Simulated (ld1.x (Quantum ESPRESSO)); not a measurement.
# Pseudopotential generation for O: TM, PBE

Aim: build the potential from the settings below, then test how well it stands in for the atom: other configurations, scattering, ghost states and the plane-wave cutoff that it needs.

The numbers are computed with ld1.x (Quantum ESPRESSO) 7.5 (PBE, scalar-relativistic, spin-unpolarised reference atom).

### 1 Starting point

Typed settings, in words:

| Property | Result |
| --- | --- |
| element | oxygen (O, Z = 8) |
| type | norm-conserving Troullier–Martins (Kleinman–Bylander form) |
| frozen core | [He] |
| valence charge | 6 |
| reference configuration | 2s2 2p4 |
| partial waves | 2p (bound): rc 0.95 bohr; 3d channel at 0.3 Ry: rc 0.85 bohr; 2s (bound): rc 0.95 bohr |
| local potential | the s channel |
| core correction | not asked for |

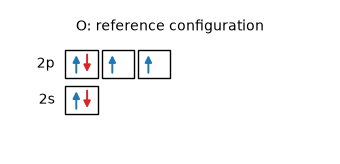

The outer shells as boxes. The arrows follow Hund's rule for the drawing; the calculation itself is spin-unpolarised.

The nodes and maxima of the atom's own shells, from an earlier all-electron run, set the scale for the radii.

All-electron outer shells of the reference configuration (PBE, scalar-relativistic, ld1.x):

```json
{"shell": "1s", "level (eV)": "-514.70", "outermost node (bohr)": "–", "outermost maximum (bohr)": "0.13"}
{"shell": "2s", "level (eV)": "-23.96", "outermost node (bohr)": "0.28", "outermost maximum (bohr)": "0.87"}
{"shell": "2p", "level (eV)": "-9.03", "outermost node (bohr)": "–", "outermost maximum (bohr)": "0.82"}
```

### 2 Generation

File O.in:

```
 &input
   title='O', zed=8., rel=1, dft='PBE', iswitch=3,
   config='[He] 2s2 2p4 3d-2',
   nld=3, rlderiv=1.05, eminld=-4.0, emaxld=5.0, deld=0.02
 /
 &inputp
   pseudotype=2, tm=.true., lloc=0,
   nlcc=.false.,
   file_pseudopw='O.UPF', file_wfcaegen='ae.wfc', file_wfcncgen='nc.wfc', file_beta='beta', file_chi='chi'
 /
3
2P  2  1   4.00   0.00  0.95  0.95  0.0
3D  3  2  -2.00   0.30  0.85  0.85  0.0
2S  1  0   2.00   0.00  0.95  0.95  0.0
 &test
   configts(1)='2s2 2p4'
 /
```

Launch:

```
$ ld1.x < O.in > O.out
```

What the program wrote to O.out (without the banner and most projector matrices):

```text
     Program LD1 v.7.5
     --------------------------- All-electron run ----------------------------

     O
     scalar relativistic calculation

     atomic number is  8.00
     dft =PBE   lsd =0 sic =0 latt =0  beta=0.20 tr2=1.0E-14
     Exchange-correlation= PBE
                           (   1   4   3   4   0   0   0)
     mesh =1095 r(mesh) =  99.04343 a.u. xmin = -7.00 dx = 0.01250
     1 Ry =  13.60569312 eV, c = 137.03599908

     n l     nl                  e(Ry)          e(Ha)          e(eV)
     1 0     1S 1( 2.00)       -37.8295       -18.9148      -514.6969
     2 0     2S 1( 2.00)        -1.7611        -0.8806       -23.9616
     2 1     2P 1( 4.00)        -0.6637        -0.3319        -9.0308

     final scf error:  9.7E-15 reached in  23 iterations

     Etot =    -150.004152 Ry,     -75.002076 Ha,   -2040.910458 eV

     Ekin =     149.791567 Ry,      74.895784 Ha,    2038.018097 eV
     Encl =    -356.113718 Ry,    -178.056859 Ha,   -4845.173959 eV
     Eh   =      72.868749 Ry,      36.434374 Ha,     991.429835 eV
     Exc  =     -16.550750 Ry,      -8.275375 Ha,    -225.184431 eV

     normalization and overlap integrals

     s(1S/1S) =  1.000000  <r> =   0.1995  <r2> =    0.0538  r(max) =   0.1298
     s(2S/2S) =  1.000000  <r> =   1.1394  <r2> =    1.5805  r(max) =   0.8677
     s(2P/2P) =  1.000000  <r> =   1.2657  <r2> =    2.1375  r(max) =   0.8151

     ------------------------ End of All-electron run ------------------------

     --------------------- Generating NC pseudopotential ---------------------

      Generating local pot.: lloc=0, matching radius rcloc =   0.9500

      Wfc   2P  rcut= 0.947  Using Troullier-Martins method

      Wfc   3D  rcut= 0.857  Using Troullier-Martins method

     ------------------- End of pseudopotential generation -------------------

     [... the all-electron block is printed once more ...]


     Computing logarithmic derivative in   1.05319
     Computing logarithmic derivative in   1.05319
     Computing the partial wave expansion
       no projector for channel:   0
     R is outside the sphere for l=    1 j= 0.00
     R is outside the sphere for l=    2 j= 0.00

     ---------------------- Testing the pseudopotential ----------------------

     O
     scalar relativistic calculation

     atomic number is  8.00   valence charge is  6.00
     dft =PBE   lsd =0 sic =0 latt =0  beta=0.20 tr2=1.0E-14
     mesh =1095 r(mesh) =  99.04343 xmin = -7.00 dx = 0.01250

     n l     nl             e AE (Ry)        e PS (Ry)    De AE-PS (Ry)
     1 0     2S   1( 2.00)       -1.76114       -1.76118        0.00003
     2 1     2P   1( 4.00)       -0.66375       -0.66376        0.00001

     eps = 4.2E-15  iter =  6

     Etot =    -150.004152 Ry,     -75.002076 Ha,   -2040.910458 eV
     Etotps =   -31.571353 Ry,     -15.785677 Ha,    -429.550145 eV

     Ekin =      22.643734 Ry,      11.321867 Ha,     308.083700 eV
     Encl =     -64.704746 Ry,     -32.352373 Ha,    -880.352924 eV
     Ehrt =      27.309462 Ry,      13.654731 Ha,     371.564165 eV
     Ecxc =      -6.495785 Ry,      -3.247892 Ha,     -88.379651 eV
     Epseu=     -10.324019 Ry,      -5.162010 Ha,    -140.465435 eV

     ---------------------- End of pseudopotential test ----------------------
```

It took 0.81 s on 1 thread of Neoverse-V1, shared host. This counts the later configuration tests of the new file too.

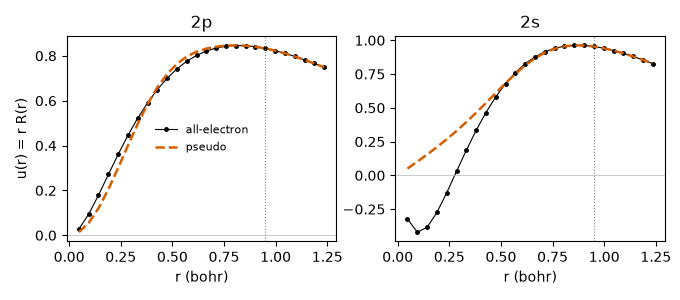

All-electron and pseudo partial waves (2p, 2s), with the matching radii dotted. The curves join 26 sampled radii.

### 3 Testing the new file in other configurations

File O.test.in:

```
 &input
   title='O', zed=8., rel=1, dft='PBE', iswitch=2,
   config='[He] 2s2 2p4 3d-2'
 /
 &test
   file_pseudo='O.UPF', nconf=8,
   configts(1)='2s2 2p4',
   configts(2)='2s2 2p3',
   configts(3)='2s2 2p2',
   configts(4)='2s2 2p1',
   configts(5)='2s2 2p0',
   configts(6)='2s1 2p4',
   configts(7)='2s2 2p4.3',
   configts(8)='2s1 2p5'
 /
```

Launch:

```
$ ld1.x < O.test.in > O.test.out
```

O.test.out, the pseudopotential blocks:

```text
     ---------------------- Testing the pseudopotential ----------------------

     O
     scalar relativistic calculation

     atomic number is  8.00   valence charge is  6.00
     dft =PBE   lsd =0 sic =0 latt =0  beta=0.20 tr2=1.0E-14
     mesh =1095 r(mesh) =  99.04343 xmin = -7.00 dx = 0.01250

     n l     nl             e AE (Ry)        e PS (Ry)    De AE-PS (Ry)
     1 0     2S   1( 2.00)       -1.76114       -1.76118        0.00003
     2 1     2P   1( 4.00)       -0.66375       -0.66376        0.00001

     eps = 7.4E-17  iter =  6

     Etot =    -150.004152 Ry,     -75.002076 Ha,   -2040.910457 eV
     Etotps =   -31.571353 Ry,     -15.785677 Ha,    -429.550145 eV

     Ekin =      22.643734 Ry,      11.321867 Ha,     308.083701 eV
     Encl =     -64.704746 Ry,     -32.352373 Ha,    -880.352924 eV
     Ehrt =      27.309462 Ry,      13.654731 Ha,     371.564165 eV
     Ecxc =      -6.495785 Ry,      -3.247892 Ha,     -88.379651 eV
     Epseu=     -10.324019 Ry,      -5.162010 Ha,    -140.465436 eV

     ---------------------- End of pseudopotential test ----------------------

     ---------------------- Testing the pseudopotential ----------------------

     O
     [...]
     n l     nl             e AE (Ry)        e PS (Ry)    De AE-PS (Ry)
     1 0     2S   1( 2.00)       -2.91523       -2.91571        0.00049
     2 1     2P   1( 3.00)       -1.79705       -1.79617       -0.00088

     eps = 3.3E-17  iter = 11

     Etot =    -148.796508 Ry,     -74.398254 Ha,   -2024.479622 eV
     Etotps =   -30.363926 Ry,     -15.181963 Ha,    -413.122259 eV
     dEtot_ae =       1.207644 Ry
     dEtot_ps =       1.207427 Ry,   Delta E=       0.000217 Ry

     [...]
     ---------------------- End of pseudopotential test ----------------------

     ---------------------- Testing the pseudopotential ----------------------

     O
     [...]
     n l     nl             e AE (Ry)        e PS (Ry)    De AE-PS (Ry)
     1 0     2S   1( 2.00)       -4.28836       -4.28837        0.00001
     2 1     2P   1( 2.00)       -3.17823       -3.17266       -0.00558  !

     eps = 7.1E-15  iter = 16

     Etot =    -146.327963 Ry,     -73.163981 Ha,   -1990.893355 eV
     Etotps =   -27.897988 Ry,     -13.948994 Ha,    -379.571457 eV
     dEtot_ae =       3.676189 Ry
     dEtot_ps =       3.673366 Ry,   Delta E=       0.002823 Ry

     [...]
     ---------------------- End of pseudopotential test ----------------------

     ---------------------- Testing the pseudopotential ----------------------

     O
     [...]
     n l     nl             e AE (Ry)        e PS (Ry)    De AE-PS (Ry)
     1 0     2S   1( 2.00)       -5.84242       -5.83789       -0.00453
     2 1     2P   1( 1.00)       -4.77428       -4.75259       -0.02170  !

     eps = 4.8E-15  iter = 10

     Etot =    -142.368669 Ry,     -71.184335 Ha,   -1937.024424 eV
     Etotps =   -23.950697 Ry,     -11.975349 Ha,    -325.865837 eV
     dEtot_ae =       7.635483 Ry
     dEtot_ps =       7.620656 Ry,   Delta E=       0.014827 Ry

     [...]
     ---------------------- End of pseudopotential test ----------------------

     ---------------------- Testing the pseudopotential ----------------------

     O
     [...]
     n l     nl             e AE (Ry)        e PS (Ry)    De AE-PS (Ry)
     1 0     2S   1( 2.00)       -7.55005       -7.52567       -0.02438  !
     2 1     2P   1( 0.00)       -6.56027       -6.48945       -0.07081  !

     eps = 5.0E-15  iter =  9

     Etot =    -136.716273 Ry,     -68.358137 Ha,   -1860.119656 eV
     Etotps =   -18.340061 Ry,      -9.170031 Ha,    -249.529247 eV
     dEtot_ae =      13.287879 Ry
     dEtot_ps =      13.231292 Ry,   Delta E=       0.056587 Ry

     [...]
     ---------------------- End of pseudopotential test ----------------------

     ---------------------- Testing the pseudopotential ----------------------

     O
     [...]
     n l     nl             e AE (Ry)        e PS (Ry)    De AE-PS (Ry)
     1 0     2S   1( 1.00)       -2.92540       -2.92531       -0.00009
     2 1     2P   1( 4.00)       -1.80506       -1.80593        0.00087

     eps = 8.6E-16  iter = 11

     Etot =    -147.677224 Ry,     -73.838612 Ha,   -2009.250990 eV
     Etotps =   -29.244502 Ry,     -14.622251 Ha,    -397.891713 eV
     dEtot_ae =       2.326928 Ry
     dEtot_ps =       2.326852 Ry,   Delta E=       0.000076 Ry

     [...]
     ---------------------- End of pseudopotential test ----------------------

     ---------------------- Testing the pseudopotential ----------------------

     O
     [...]
     n l     nl             e AE (Ry)        e PS (Ry)    De AE-PS (Ry)
     1 0     2S   1( 2.00)       -1.46858       -1.46849       -0.00009
     2 1     2P   1( 4.30)       -0.38148       -0.38152        0.00003

     eps = 4.8E-15  iter = 13

     Etot =    -150.160161 Ry,     -75.080080 Ha,   -2043.033064 eV
     Etotps =   -31.727383 Ry,     -15.863691 Ha,    -431.673033 eV
     dEtot_ae =      -0.156009 Ry
     dEtot_ps =      -0.156029 Ry,   Delta E=       0.000021 Ry

     [...]
     ---------------------- End of pseudopotential test ----------------------

     ---------------------- Testing the pseudopotential ----------------------

     O
     [...]
     n l     nl             e AE (Ry)        e PS (Ry)    De AE-PS (Ry)
     1 0     2S   1( 1.00)       -1.79485       -1.79368       -0.00117
     2 1     2P   1( 5.00)       -0.69467       -0.69508        0.00041

     eps = 1.0E-14  iter = 14

     Etot =    -148.905333 Ry,     -74.452667 Ha,   -2025.960272 eV
     Etotps =   -30.473339 Ry,     -15.236670 Ha,    -414.610902 eV
     dEtot_ae =       1.098818 Ry
     dEtot_ps =       1.098014 Ry,   Delta E=       0.000804 Ry

     [...]
     ---------------------- End of pseudopotential test ----------------------
```

Energies count from the reference configuration 2s2 2p4; the error is all-electron less pseudo.

| valence configuration | charge | ΔE all-electron (eV) | error AE − PS (meV) |
| --- | --- | --- | --- |
| 2s2 2p3 | +1 | 16.431 | +3.0 |
| 2s2 2p2 | +2 | 50.017 | +38 |
| 2s2 2p1 | +3 | 103.886 | +202 |
| 2s2 2p0 | +4 | 180.791 | +770 |
| 2s1 2p4 | +1 | 31.659 | +1.0 |
| 2s2 2p4.3 | -0.3 | -2.123 | +0.3 |
| 2s1 2p5 | 0 | 14.950 | +11 |

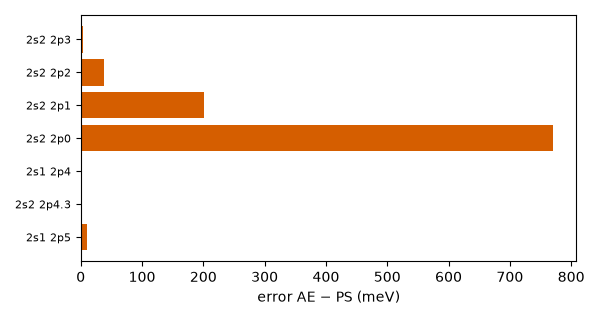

Error of the potential in each test configuration.

### 4 Logarithmic derivatives

Taken from the files of the generation run. The phase is arctan(r·u′/u) with u = r·R, unwrapped, with energies in Ry. A pole is an energy at which the radial function vanishes at the test radius. The pseudo phase is shifted by a multiple of π to meet the all-electron one at the reference energy. Levels narrower than the energy grid can be missing from the poles. The last column is the largest difference on the grid between −1 and +1 Ry.

```tsv
channel	radius (bohr)	reference (Ry)	poles AE	poles PS	window around the reference with phases within 0.05 rad (Ry)	largest difference near zero (rad)
s	1.05	-1.76	none	none	the whole range	0.003
p	1.05	-0.66	4.67	4.73	the whole range	0.001
d	1.05	0.30	none	none	the whole range	0.000
```

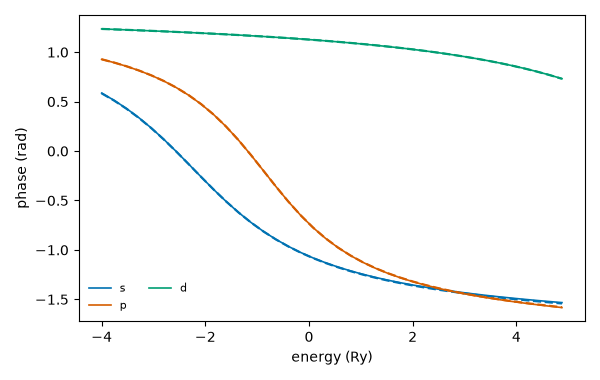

All-electron (solid) and pseudo (dashed) phases against energy.

### 5 Plane-wave convergence, by spherical Bessel functions

A separate test, outside the generator: the pseudo-atom's Hamiltonian at the reference potential is diagonalised in spherical Bessel functions j_l(qr) that vanish at 20 bohr, with q² up to the cutoff.

All-electron valence levels (Ry): 2p -0.6637, 2s -1.7611. The lowest levels of each channel (Ry) by cutoff; the last column sums, over occupied levels, occupation times the distance from the level at 400 Ry. A positive value at high cutoff is not a bound level.

```csv
cutoff (Ry),p #1,d #1,s #1,f #1,Σ f·Δε (mRy)
8,-0.0568,0.0792,-1.6090,0.1206,2732.4
15,-0.1806,0.0792,-1.6248,0.1206,2205.7
25,-0.3192,0.0792,-1.6590,0.1206,1582.4
35,-0.4291,0.0792,-1.7082,0.1206,1044.6
50,-0.5357,0.0792,-1.7485,0.1206,537.5
70,-0.6169,0.0792,-1.7574,0.1206,195.0
100,-0.6585,0.0792,-1.7580,0.1206,27.5
120,-0.6627,0.0792,-1.7593,0.1206,7.9
180,-0.6635,0.0792,-1.7611,0.1206,1.4
200,-0.6636,0.0792,-1.7611,0.1206,1.0
260,-0.6638,0.0792,-1.7611,0.1206,0.1
400,-0.6638,0.0792,-1.7612,0.1206,0.0
```

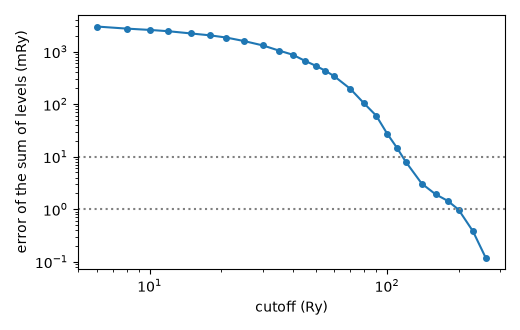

Occupation-weighted error of the valence levels against the cutoff; the dotted lines mark 10 and 1 mRy.

The sum stays within 10 mRy from 120 Ry and within 1 mRy from 200 Ry. The sum leaves out empty levels, which can need more. Ghost test: no level below the all-electron spectrum of its channel (p, d, s, f tested).

### 6 Results

| quantity | value |
| --- | --- |
| cutoffs for 10 and 1 mRy, occupied levels | 120 Ry and 200 Ry |
| bound ghosts | none found |
| largest test error (AE − PS) | +770 meV, for 2s2 2p0 |
| largest phase difference near zero energy, channels read | 0.003 rad |

What this shows: By total energies transferability is poor: the largest error is 770 meV on 180.8 eV, for 2s2 2p0. That test lies far up in energy; among those under 40 eV, nearer to bonding, the largest error is 11 meV. It counts as hard, with 120 Ry needed at the looser tolerance. It is free of bound ghosts as far as tested. Near zero energy the phases of the channels with partial waves agree within 0.003 rad. These are tests on the free atom; a crystal test is still owed.
